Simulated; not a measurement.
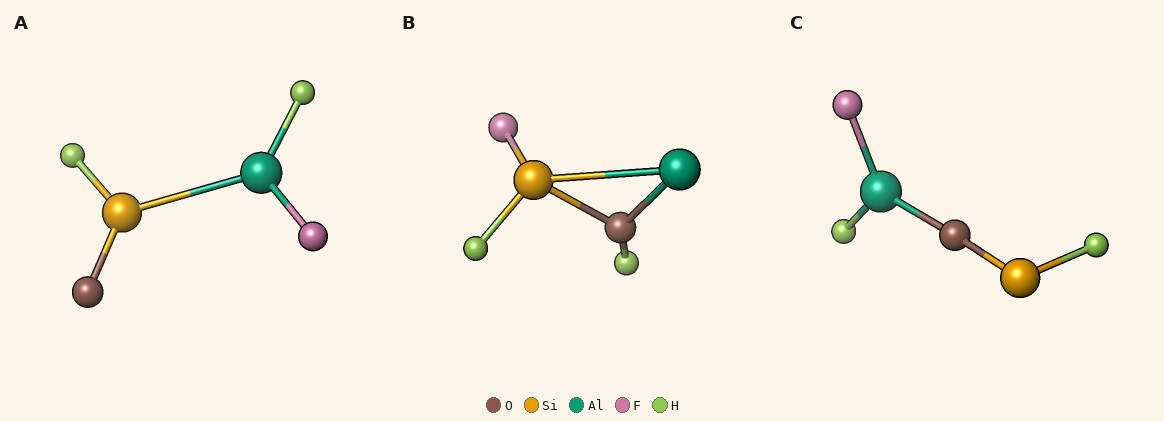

3 stationary structures of one formula. Geometries: PBE0-D4/def2-TZVP. Electronic energies: RHF-CCSD(T) (frozen core)/def2-TZVPP, without zero-point energy. No frequency run is at hand to confirm each as a minimum. Each is one conformer, not always the lowest.

### Which structure is the most stable?

C is lowest (C1); B lies 1.376 eV above it (C1), A lies 1.652 eV above it (Cs).

Timing: 3 timed runs behind this (CCSD(T)/def2-TZVPP; inputs of 6 atoms) needed 34 to 37 s of wall time each, on 2 threads of Arm Neoverse V2. The hosts were shared, so the times are rough. The program was a development build.
